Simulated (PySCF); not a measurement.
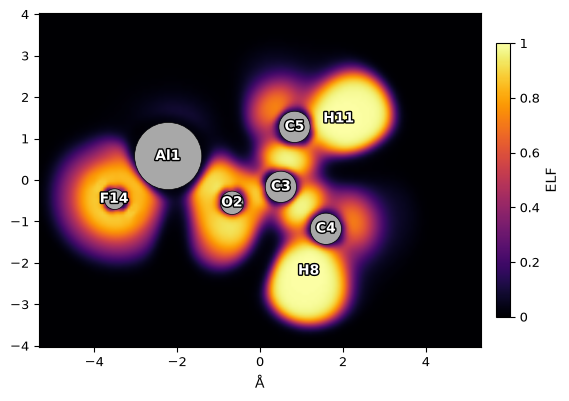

C3H6AlF3O (SMILES CC(C)=[O]->[Al]([F])([F])[F]). Electron localisation function on the plane of atoms C3, C4 and H8. Grey discs cover the atomic cores.

Geometry: PBE0-D3(BJ)/def2-SVP.

Method: PySCF, B3LYP/def2-SVPD, SCF density, gas phase.

Input

```
{"job": {"kind": "uv", "xc": "B3LYP", "basis": "def2-SVPD", "ip": true, "nstates": 15}, "charge": 0, "multiplicity": 1}
Al    -0.508899    -1.054813    -1.989459
O     -0.473497    -0.960400    -0.080607
C     -0.016202    -0.024821     0.587791
C     -0.063207    -0.110826     2.068824
C      0.572707     1.167325    -0.071539
H      0.954325     0.007152     2.474288
H     -0.651217     0.736413     2.458522
H     -0.501316    -1.061169     2.394254
H     -0.187402     1.586689    -0.753074
H      1.386667     0.816096    -0.729442
H      0.931531     1.920434     0.638383
F      1.128182    -0.881752    -2.301999
F     -1.384700     0.335202    -2.319553
F     -1.206404    -2.519361    -2.333159
```

Run with:

```sh
OMP_NUM_THREADS=1 python probes_run.py task.json out
```

Interpret the plot.

Atoms in the plane: Al, O, C, H and F.
C–O (1.24 Å): the ELF peaks at about 0.90 between the atoms, as expected for a polar covalent bond.
C–C (1.48 Å): the ELF peaks at about 0.95 between the atoms: localised, covalent bonding.
Al–F (1.66 Å): the ELF peaks at about 0.85 in the valence shell of F, 0.5 Å from its nucleus, and is about 0.25 at the midpoint.
Al–O (1.91 Å): the ELF peaks at about 0.95 in the valence shell of O, 0.5 Å from its nucleus, and is about 0.50 at the midpoint.
C–H (1.10 Å): the ELF climbs to about 1 towards the hydrogen, as it does in any bond to H; an ordinary covalent bond to hydrogen.
The ELF also peaks beside O2 and F14, away from the bonds: lone-pair regions.

Run time: the TDDFT B3LYP/def2-SVPD run behind this (14 atoms in its input) needed 6 min of wall time on one thread of Arm Neoverse V1, with a peak memory of 1.1 GiB. The host was shared with other jobs, which can slow a run.
